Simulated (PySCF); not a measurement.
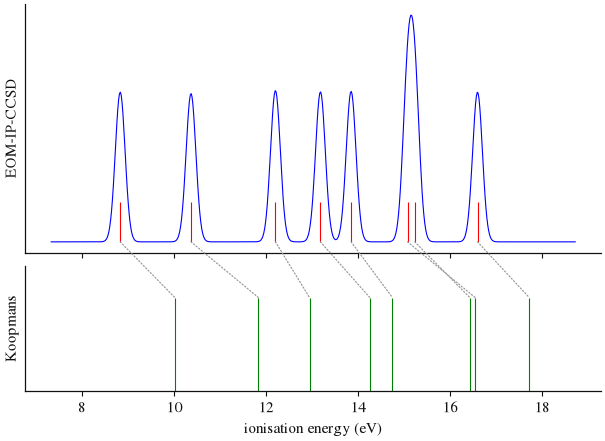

Valence photoelectron lines of C₂H₈N₂ (ethylenediamine), SMILES NCCN: vertical EOM-IP-CCSD/aug-cc-pVDZ (frozen core, PySCF, at a PBE0-D3(BJ)/def2-SVP geometry (no frequency check); 8 lines, one for each of the 8 highest orbitals, so a line of a deeper orbital can be missing among them) above, Hartree-Fock orbital energies with the sign turned below, non-relativistic; dotted lines join each line to its leading orbital. Stick heights are one-hole weights (summed over degenerate lines), not cross-sections; Gaussian width 0.25 eV.

> What is the first vertical ionisation energy, and how far is Koopmans' value off?

8.83 eV from the HOMO; Koopmans gives 10.01 eV, 1.19 eV too high.

> List the lines.

```
  hole  EOM-IP-CCSD (eV)  Koopmans (eV)  one-hole weight
  HOMO              8.83          10.01             0.95
HOMO-1             10.36          11.83             0.95
HOMO-2             12.20          12.94             0.96
HOMO-3             13.18          14.25             0.96
HOMO-4             13.84          14.74             0.96
HOMO-6             15.07          16.54             0.95
HOMO-5             15.23          16.42             0.95
HOMO-7             16.59          17.72             0.95
```

Note: small basis, so the lines can lie some tenths of an eV too low; one conformer of a flexible molecule.

Cost: the PySCF run behind this (12 atoms in its input) took 8.3 min on one thread of Arm Neoverse N1, with a peak memory of 3 GiB. The host was shared with other jobs.
